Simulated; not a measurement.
**Ti4H: from a guess to a relaxed structure**

Aim: relax a trial structure of Ti4H and see where it ends.

Computed with an electronic-structure code (DFT PBE, scalar-relativistic, plane waves, PAW, unless a step's input says otherwise).

## (1) Starting point

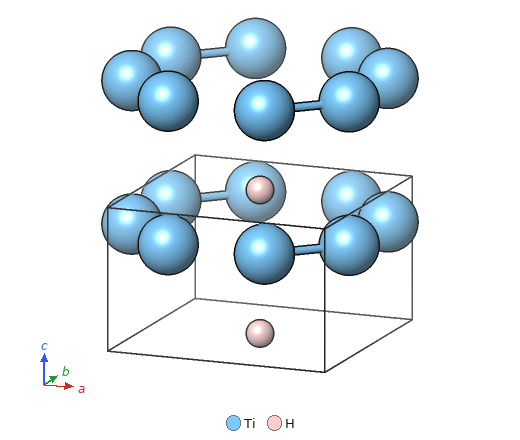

The starting structure, seen slightly off an axis (titanium blue, hydrogen pink). 1×1×2 cells are drawn. Atoms on the faces are drawn again on the opposite ones.

As a file:

```cif
data_structure
_symmetry_space_group_name_H-M 'P4mm'
_symmetry_Int_Tables_number 99
_cell_length_a 4.8337
_cell_length_b 4.8337
_cell_length_c 3.0532
_cell_angle_alpha 90.000
_cell_angle_beta 90.000
_cell_angle_gamma 90.000
_cell_volume 71.34
loop_
_atom_site_label
_atom_site_type_symbol
_atom_site_symmetry_multiplicity
_atom_site_Wyckoff_symbol
_atom_site_fract_x
_atom_site_fract_y
_atom_site_fract_z
_atom_site_occupancy
Ti1 Ti 4 e 0.72176 0.00000 0.78381 1
H1 H 1 b 0.50000 0.50000 0.01376 1
```

A structure generator made this guess: random cell by space group and Wyckoff sites (P4mm, No. 99). The dimensions are guesses.

## (2) The guess as it stands, on a coarse mesh

Input file input.yaml:

```yaml
crystal:
  lattice:
    - [4.83373926, 0.0, 0.0]
    - [0.0, 4.83373926, 0.0]
    - [0.0, 0.0, 3.05318215]
  atoms:
    - { symbol: Ti, position: [0.72176254, 0.0, 0.78380547] }
    - { symbol: Ti, position: [0.27823746, 0.0, 0.78380547] }
    - { symbol: Ti, position: [0.0, 0.72176254, 0.78380547] }
    - { symbol: Ti, position: [0.0, 0.27823746, 0.78380547] }
    - { symbol: H, position: [0.5, 0.5, 0.01376048] }
basis:
  ecutwfc: 420
kpoints:
  mp_grid: { grid: [4, 4, 6] }
hamiltonian:
  xc: pbe
scf:
  occupations: { method: gaussian, width: 0.1 }
  lower_state_search: "off"
output:
  forces: true
  stress: true
  eigenvalues: true
```

Started as:

```sh
> dft run input.yaml --threads 1 --pin off --max-ram 2560MiB --backend cpu --events-out ev --progress --plain --runs-dir out
```

Standard output, shortened:

```text
Warning: RAYON_NUM_THREADS=1 ignored (pool sized by the plan → 1); use --threads N
[...]
Pseudopotentials: kind: paw
Pseudopotential: Ti, paw, valence charge 12, recommended cutoff 420 eV (normal), Ti.paw
Pseudopotential: H, paw, valence charge 1, recommended cutoff 420 eV (normal), H.paw
Functional definition: PBE
[...]
Crystal: 5 atoms, lattice volume = 71.338 Å³
Basis set: ecut = 420 eV, 1407 PW (Γ), exchange–correlation on 72×72×48 points (8 copies of the dense FFT grid, shifted against one another)
Bands: 30, of which v1, the nominal top of the filled ones, is band 25 counted from 1 (24 counted from 0)
Symmetry: 8 space group operations
Space group: P4mm (ITA 99), of the structure as read, at distance tolerance 4.1e-5 Å
[...]
SCF converged after 9 iterations
Free energy (F): -10001.158526 eV
[...]
E sigma→0 (E₀):  -10001.136667 eV
Entropy (-TS):   -0.043718 eV (-8.744 meV/atom)
Fermi energy:    12.276563 eV
[...]
--- Forces (eV/Å), atoms counted from 1 ---
  atom   1  Ti    -5.50028046     0.00000000     0.14169309
  atom   2  Ti     5.50028046     0.00000000     0.14169309
  atom   3  Ti    -0.00000000    -5.50028046     0.14169309
  atom   4  Ti    -0.00000000     5.50028046     0.14169309
  atom   5  H     -0.00000000     0.00000000    -0.56682294
[...]
--- Stress (GPa, compression-positive) ---
       49.994793       0.000000       0.000000
        0.000000      49.994793       0.000000
        0.000000       0.000000      -8.338744
  P = ⅓ Tr σ = 30.5503 GPa (305.503 kbar)
--- Band table (eV; the first three rows and the last of 24) ---
[...]
```

Run time: 5.7 s. Hardware: 1 thread of Intel Xeon at 2.70GHz, shared host; peak memory 0.34 GiB.

Read-out: pressure 30.6 GPa, largest force 5.50 eV/Å, gap on this mesh none (metal). A guess like this is first relaxed loosely on the coarse mesh.

(Continued in part 2 of 4.)
